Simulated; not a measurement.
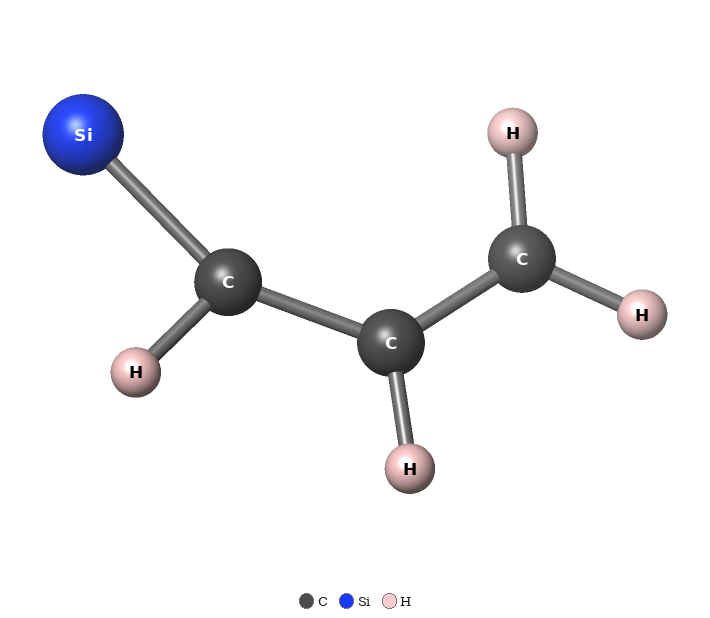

The computed structure is the end point of a PBE-D4/def2-SVP optimisation. No frequency run is at hand to confirm it as a minimum. Properties computed with RKS PBE-D4/def2-SVP.

**What is the dispersion correction?**

−16.4 kJ/mol.

**Estimate the dipole moment.**

0.22 D.

Time and hardware: the run behind this (8 atoms in its input) needed 9 s (wall time) on 2 threads of AMD EPYC 7B13. The host was shared, so the time is rough. The program was a development build.
